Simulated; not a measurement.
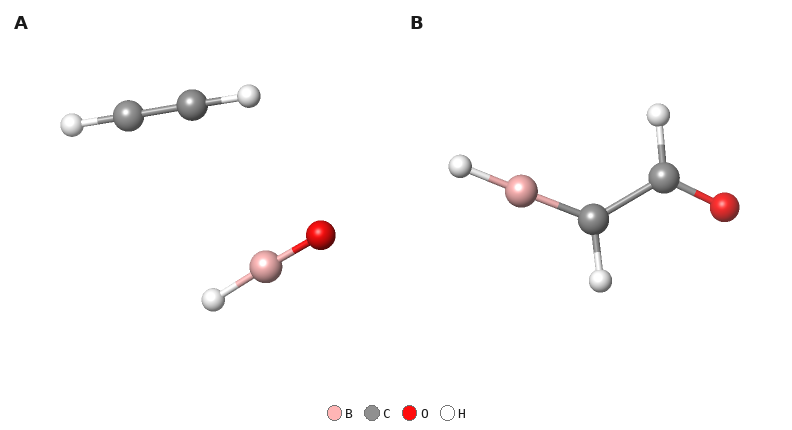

2 stationary structures of one formula. Geometries: PBE-D4/def2-SVP. Electronic energies: PBE-D4/def2-SVP, without zero-point energy. No frequency run is at hand to confirm each as a minimum. Each is one conformer, not always the lowest.

> Which structure is the most stable?

A is lowest; B lies 56.0 kJ/mol above it (Cs).

Timing: of two timed runs behind this (inputs of 7 atoms), the shorter needed 13 s of wall time and the longer 20 s, on 2 threads of Arm Neoverse V1. The hosts were shared, and the program was a development build.
